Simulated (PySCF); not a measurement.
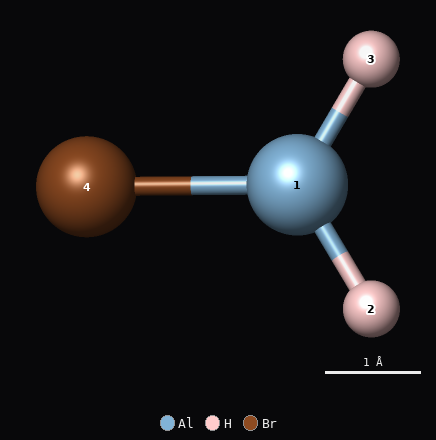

The structure as given in the input (ball-and-stick view, seen on its broad side; atoms are numbered from 1 in the order of the input). Sticks mark near contacts.

**Single-point calculation, with input and output: AlH2Br**

System: AlH2Br, multiplicity 3, SMILES [H][Al]([H])[Br].
Method: M06-2X/STO-6G, UKS (PySCF 2.14.0).

The geometry is that of the parent species in another charge or spin state. The geometry comes from this level: GFN2-xTB.

Input file (run.py)
```python
from pyscf import gto, dft

mol = gto.M(
    atom='''
Al     0.162441     0.270836     0.002343
H      3.061111     0.266886     0.022526
H     -1.210559     2.823478    -0.040119
Br    -2.012993    -3.361199     0.015231
''',
    verbose=3,
    charge=0,
    basis='sto-6g',
    spin=2,
    unit='bohr',
    max_memory=1860,
)

myscf = dft.UKS(mol, xc='m06-2x')
myscf.conv_tol = 1e-10
myscf.grids.level = 5
myscf.kernel()
if not myscf.converged:
    myscf = myscf.newton().run(myscf.mo_coeff, myscf.mo_occ)

etot = myscf.e_tot
print(f'total energy: {etot:.8f} hartree')
```

Hardware: 1 thread of Arm Neoverse V2, 24 GiB of memory available, shared host.

Command:
```bash
OMP_NUM_THREADS=1 python run.py
```

Log
```
WARN: HOMO -0.0129569293062803 >= LUMO -0.40531552012049

WARN: HOMO 0.0652684599908766 >= LUMO -0.0673358906824418

WARN: HOMO 0.0788785250852419 >= LUMO -0.11189198749197

WARN: HOMO 0.0856728115193363 >= LUMO -0.0860337311306029

WARN: HOMO 0.0876355626834005 >= LUMO -0.0847260085798108

WARN: HOMO 0.0879103287998844 >= LUMO -0.085501352696429

WARN: HOMO 0.0880308858170852 >= LUMO -0.0856115130900225

WARN: HOMO 0.086447395401622 >= LUMO -0.0854274425575439

WARN: HOMO 0.0886588201252225 >= LUMO -0.0859395197693712

WARN: HOMO 0.0891928838714597 >= LUMO -0.0857282635959863

WARN: HOMO 0.0897118437841785 >= LUMO -0.0858675427462346

WARN: HOMO 0.089613182969436 >= LUMO -0.0858324087623955

WARN: HOMO 0.0895120322441867 >= LUMO -0.0858135423853555

WARN: HOMO 0.0895224555318806 >= LUMO -0.0858165266467833

WARN: HOMO 0.0895237288544155 >= LUMO -0.0858167027091203

converged SCF energy = -2803.40908323142  <S^2> = 2.0067658  2S+1 = 3.0045071
total energy: -2803.40908323 hartree
```

Key numbers

```tsv
quantity	value
outcome	converged
total energy	−2803.409083 hartree
basis functions	29
⟨S²⟩	2.007
dipole moment	0.25 D
wall time	13 s
peak memory	0.25 GiB
```
